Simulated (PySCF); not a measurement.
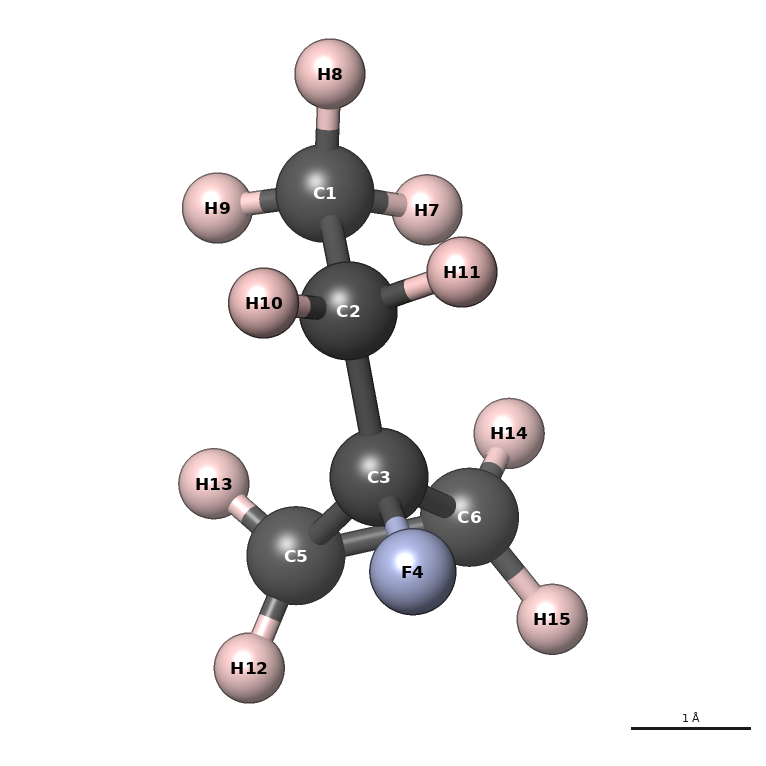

Geometry: a frame of a GFN2-xTB molecular-dynamics simulation, not a minimum.

List the bonds and their lengths.

| bond | length (Å) | order |
| --- | --- | --- |
| C1–C2 | 1.545 | single |
| C1–H7 | 1.077 | single |
| C1–H8 | 1.049 | single |
| C1–H9 | 1.051 | single |
| C2–C3 | 1.502 | single |
| C2–H10 | 1.119 | single |
| C2–H11 | 1.168 | single |
| C3–F4 | 1.344 | single |
| C3–C5 | 1.504 | single |
| C3–C6 | 1.545 | single |
| C5–C6 | 1.506 | single |
| C5–H12 | 1.026 | single |
| C5–H13 | 1.016 | single |
| C6–H14 | 1.050 | single |
| C6–H15 | 1.120 | single |

The PBE0/pcSseg-1 NMR shielding run behind this (15 atoms in its input) took 38 s of wall time on one thread (processor not recorded).
